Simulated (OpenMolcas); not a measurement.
CH5GaO (SMILES C[O][GaH2]): methods side by side

CH5GaO has 8 atoms, charge 0, and is taken as a singlet. SMILES: `C[O][GaH2]`. Geometry: relaxed at PBE0-D4/def2-TZVP.

Quantity: the electronic atomisation energy, in eV. The values are calculated. Electronic energies at fixed atoms, without zero-point motion or spin-orbit coupling.

```tsv
level	kind	program	value (eV)	CPU time (all runs)
HF/cc-pVDZ	Hartree–Fock	OpenMolcas	18.77	11 s
SVWN5/cc-pVDZ	LDA	OpenMolcas	30.02	24 s
BLYP/cc-pVDZ	GGA	OpenMolcas	25.73	32 s
PBE/cc-pVDZ	GGA	OpenMolcas	26.36	31 s
revPBE/cc-pVDZ	GGA	OpenMolcas	25.47	31 s
TPSS/cc-pVDZ	meta-GGA	OpenMolcas	26.46	44 s
r2SCAN/cc-pVDZ	meta-GGA	OpenMolcas	26.25	54 s
B3LYP/cc-pVDZ	global hybrid	OpenMolcas	25.84	30 s
```

All-electron rows without a relativistic Hamiltonian named are non-relativistic. The values span 18.77 to 30.02 eV. Times are those of the runs behind each value, whatever else they computed, on shared processors: orders of magnitude only.

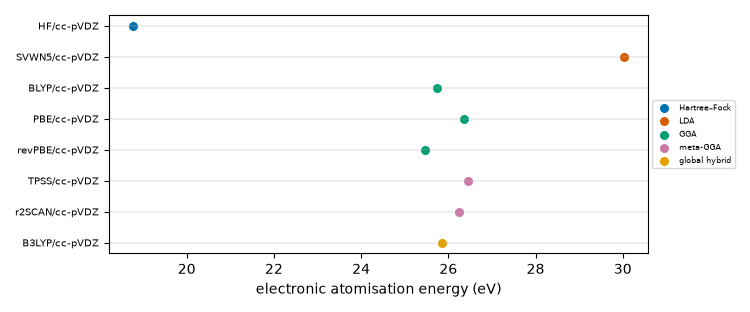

The values of the table, level by level.

Hardware for the timed runs behind this: one thread of Intel Xeon 6975P-C (Granite Rapids). The hosts were shared with other jobs.
